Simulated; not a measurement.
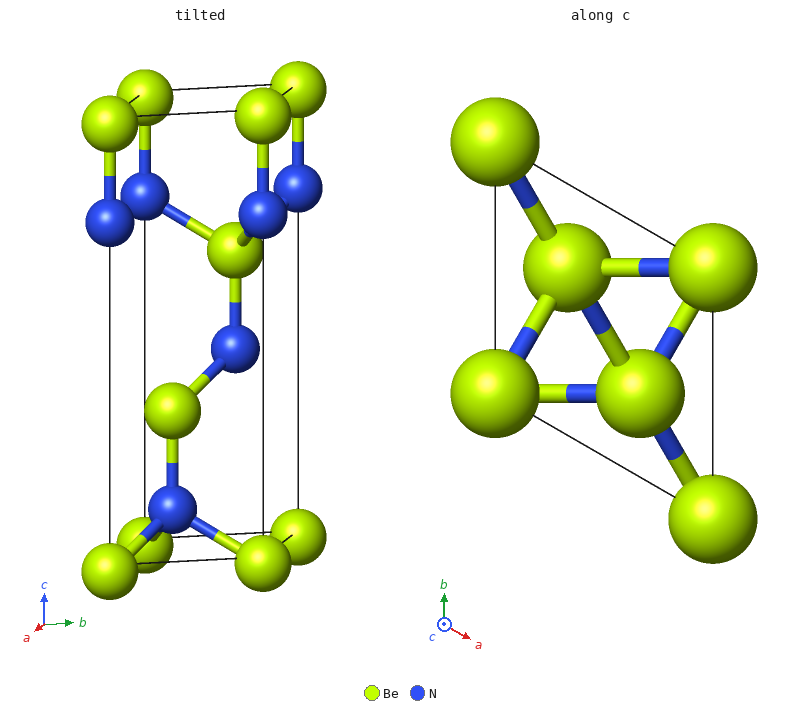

This ball-and-stick model is shown slightly off an axis and along the c axis. The wireframe shows the conventional unit cell. Cell: a = 2.65 Å, b = 2.65 Å, c = 7.49 Å, α = 90.00°, β = 90.00°, γ = 120.00°.

The cell started as a structure type filled with these elements by a generator (whether the compound takes this form wasn't checked). Earlier steps of the study may have refined or changed the cell and positions. The program was used for an electronic-structure calculation on it.

### What is this?

Chemical formula BeN. The atoms follow space group R3m (No. 160); the Bravais lattice is rhombohedral (trigonal R). It has 6 atoms to the cell (3 Be, 3 N). Each Be atom has four N in a distorted tetrahedral arrangement at about 1.6 to 1.7 Å around it. N is coordinated by four Be in a distorted tetrahedral arrangement at about 1.6 to 1.7 Å. The bonds build a three-dimensional framework.

Level of theory: DFT PBE, scalar-relativistic, plane waves, PAW. Settings were a basis cut at 420 eV, k-points about 0.12 Å⁻¹ apart, Gaussian smearing of 0.1 eV, no spin polarisation.

### Does it come out as a metal, or with a gap?

A metal: bands cross the Fermi level.

### What does a Bader analysis give?

Be +1.68 e; N -1.68 e.

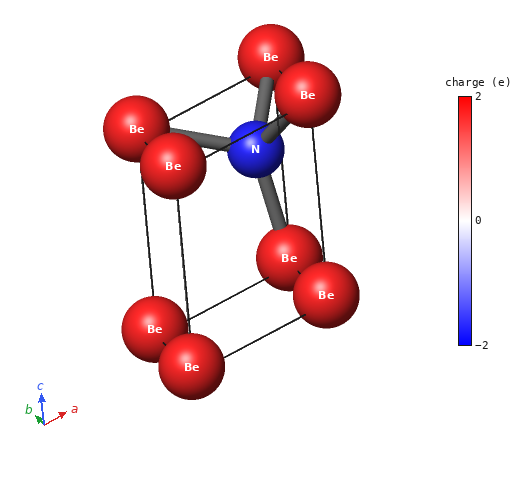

The atoms coloured by those charges. The run's cell of 2 atoms is drawn in a reduced setting, so axes and origin can differ from the first picture.

### Is the structure in equilibrium?

Yes. All forces vanish to within 0.01 eV/Å. The pressure is 0.0 GPa, close to zero.

The PBE single point behind this (2 atoms in its input) took 59 s on one thread of Arm Neoverse V2, with a peak memory of 0.54 GiB. Command: `dft run input.yaml --threads 1 --pin off --max-ram 2048MiB --backend cpu --events-out ev --progress --plain --runs-dir out`. The host was shared with other jobs. The program was a development build.
